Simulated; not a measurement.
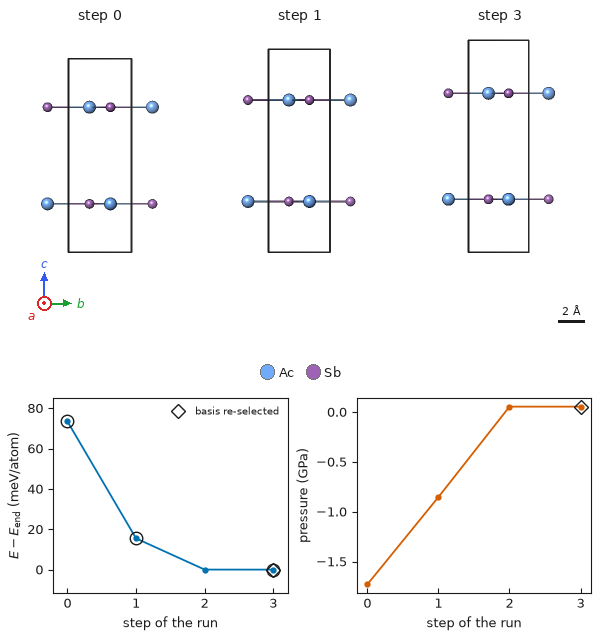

Frames of a relaxation of solid AcSb (built on the hBN type) (coarse preliminary run), marked on the history of the run. A ball-and-stick model of the cell of the calculation, seen along the a axis.

Level of theory: DFT PBEsol, scalar-relativistic, plane waves, PAW. Set-up: plane-wave cutoff 600 eV; k-point mesh 4 × 4 × 2; occupations gaussian; smearing width 0.05 eV; no spin polarisation; cell relaxed at fixed volume; force threshold 0.04 eV/Å; at most 40 steps.

### Describe the path.

The energy falls by 73.4 meV per atom in 2 accepted moves (3 points after the start). All forces vanish by symmetry, so only the cell relaxes. The pressure goes from −1.73 to 0.05 GPa. The SCF was repeated once at an unchanged geometry on a basis and grid sized afresh for the cell, which shifted the energy by less than 0.05 meV per atom at most. No atom moves by more than 0.005 Å relative to the cell. The drawn cell changes at constant volume: a = b 5.682 → 5.428 Å (−4.5 %), c 15.115 → 16.559 Å (+9.6 %). Among the contacts that change: Ac–Sb 3.280 → 3.134 Å. The space group stays P6_3/mmc (No. 194). The run took 27 s on 4 threads of Arm Neoverse V1, on a shared host, peak memory 1.9 GiB. From step 0 to 1: energy −57.9 meV per atom. From step 1 to 3: energy −15.5 meV per atom.
